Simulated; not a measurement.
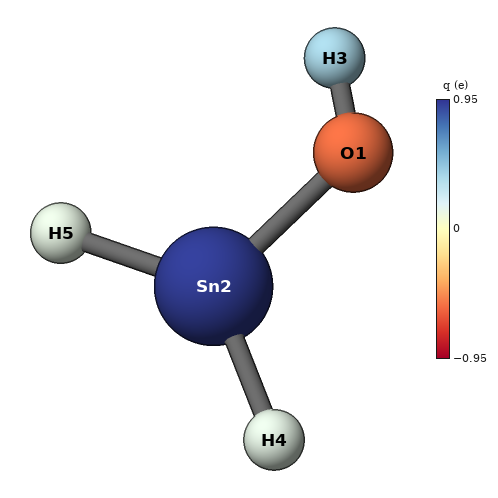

Atoms are coloured by their Mulliken charges. Charge +1, singlet. Computed geometry: PBE0-D4/def2-TZVP optimisation. No frequency run is at hand to confirm it as a minimum. Method: RKS PBE0-D4/def2-TZVP, core potentials on Sn.

> Which atom carries the highest charge (most positive or least negative)?

Sn2 (0.92 e).

> And the lowest?

O1 (−0.56 e).

List the Mulliken charges.

```
atom  value (e)
  O1      −0.56
 Sn2       0.92
  H3       0.37
  H4       0.14
  H5       0.13
```

Mulliken values depend strongly on the basis set and can even reverse the polarity of a bond.

The PBE0-D4/def2-TZVP relaxation behind this (5 atoms in its input) took 11 s of wall time on 2 threads of Arm Neoverse V2. The host was shared, and the program was a development build.
